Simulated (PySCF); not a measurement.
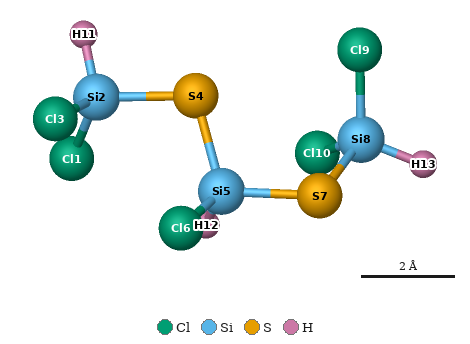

Fig. 1: The structure as given in the input (ball-and-stick view, seen at a tilt; atoms are numbered from 1 in the order of the input). Bond lengths as drawn: Cl–Si 2.00 to 2.01 Å, H–Si 1.45 Å and S–Si 2.14 to 2.17 Å.

**Si₃H₃S₂Cl₅: NMR shielding calculation**

- system: Si₃H₃S₂Cl₅, SMILES Cl[SiH](Cl)S[SiH](Cl)S[SiH](Cl)Cl
- method: GIAO wB97X-D/6-31G* NMR shielding, non-relativistic, gas phase (PySCF 2.14.0)

The geometry comes from this level: GFN2-xTB. Figures and captions count atoms from 1; the log counts them from 0 in places.

Input:
```
{"job": {"xc": "wB97X-D", "basis": "6-31G*", "kind": "nmr", "pop": false}, "charge": 0, "multiplicity": 1}
Cl    -3.000318    -1.333569    -1.283364
Si    -2.815008     0.496325    -0.473117
Cl    -3.861879     0.577962     1.233745
S     -0.736914     0.953182    -0.135723
Si     0.027954    -0.736685     0.974251
Cl    -0.945837    -0.999053     2.696987
S      2.087664    -0.365620     1.440587
Si     3.026750     0.302110    -0.398300
Cl     2.700327     2.245340    -0.716975
Cl     2.357848    -0.780171    -1.950242
H     -3.202710     1.532904    -1.403994
H     -0.061006    -1.907674     0.123030
H      4.418743     0.015434    -0.124613
```

The first line tells a small driver script what to run in PySCF; the rest is the geometry in Å.

Run as:
```bash
OMP_NUM_THREADS=1 python <driver script> task.json out
```

Output:
```
coarse grid: 18104 points
cycle   1  E = -3967.7470674331  dE =  1.497e+00  |g| = 6.789e-01  |ddm| = 3.841e+00
cycle   2  E = -3967.8143789364  dE = -6.731e-02  |g| = 5.544e-01  |ddm| = 1.743e+00
cycle   3  E = -3967.9051014935  dE = -9.072e-02  |g| = 2.628e-02  |ddm| = 7.486e-01
cycle   4  E = -3967.9054263251  dE = -3.248e-04  |g| = 1.176e-02  |ddm| = 6.598e-02
cycle   5  E = -3967.9054797006  dE = -5.338e-05  |g| = 2.971e-03  |ddm| = 2.556e-02
cycle   6  E = -3967.9054839564  dE = -4.256e-06  |g| = 8.753e-04  |ddm| = 7.701e-03
final grid: 134120 points
cycle   7  E = -3967.7914766949  dE = -5.280e-05  |g| = 6.406e-03  |ddm| = 3.400e-02
cycle   8  E = -3967.7914840301  dE = -7.335e-06  |g| = 4.040e-03  |ddm| = 1.604e-02
cycle   9  E = -3967.7914886380  dE = -4.608e-06  |g| = 4.665e-04  |ddm| = 6.029e-03
cycle  10  E = -3967.7914887123  dE = -7.422e-08  |g| = 1.226e-04  |ddm| = 7.849e-04
cycle  11  E = -3967.7914887211  dE = -8.825e-09  |g| = 2.151e-05  |ddm| = 3.669e-04
cycle  12  E = -3967.7914887214  dE = -3.056e-10  |g| = 9.108e-06  |ddm| = 7.698e-05
```

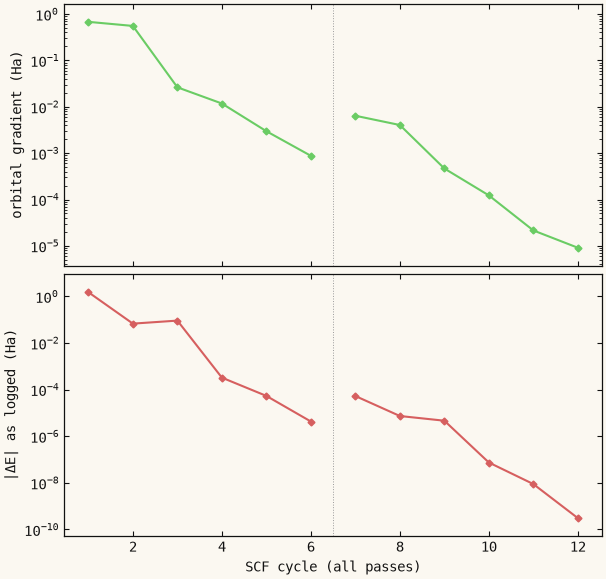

Fig. 2: Convergence of the self-consistent field: orbital gradient and size of the energy change against the SCF cycle. The dotted line marks the change from a coarse to the final integration grid. The first 6 cycles use a coarse grid, the final grid takes over at cycle 7, and the field converges after 12 cycles in all.

```
converged SCF energy = -3967.7914887214

GIAO shielding tensors (ppm)
atom      isotropic    diamagn.    paramagn.     s11        s22        s33       span
  0 Cl     876.957    1148.622    -271.665    746.970    895.703    988.198    241.228
  1 Si     384.555     878.915    -494.360    349.753    390.202    413.710     63.957
  2 Cl     861.124    1146.973    -285.849    742.156    881.757    959.458    217.302
  3 S      611.543    1062.147    -450.603    543.675    618.506    672.449    128.774
  4 Si     379.384     880.852    -501.468    346.724    383.281    408.146     61.422
  5 Cl     905.065    1148.661    -243.596    838.019    901.791    975.385    137.366
  6 S      640.001    1059.779    -419.779    560.386    587.426    772.190    211.803
  7 Si     385.325     878.443    -493.118    350.786    388.638    416.552     65.766
  8 Cl     856.949    1148.698    -291.749    744.740    870.114    955.993    211.253
  9 Cl     879.714    1149.711    -269.997    761.603    892.784    984.756    223.153
 10 H       26.620      28.213      -1.593     22.622     23.902     33.337     10.716
 11 H       26.083      31.816      -5.733     22.760     26.007     29.482      6.722
 12 H       26.692      26.264       0.428     22.781     23.469     33.826     11.044
```

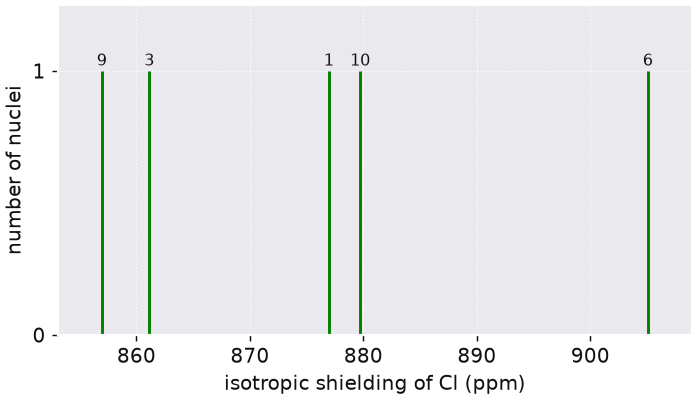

Fig. 3: Isotropic shieldings of the chlorine nuclei in this fixed geometry, labelled by atom number; shielding grows to the right, so chemical shift grows to the left. The least shielded is Cl9 (856.9 ppm), the most shielded Cl6 (905.1 ppm).

Summary:

| quantity | value |
| --- | --- |
| outcome | converged |
| total energy | −3967.791489 hartree |
| HOMO | −9.90 eV |
| LUMO | 0.95 eV |
| dipole moment | 1.30 D |
| isotropic shielding, Cl | 856.9 to 905.1 ppm |
| isotropic shielding, Si | 379.4 to 385.3 ppm |
| isotropic shielding, S | 611.5 to 640.0 ppm |
| isotropic shielding, H | 26.1 to 26.7 ppm |
| hardware | 1 CPU thread, shared host |
| wall time | 67 s |
| peak memory | 1 GiB |

Hardware: one thread of Arm Neoverse V1. The machine was shared with other jobs.
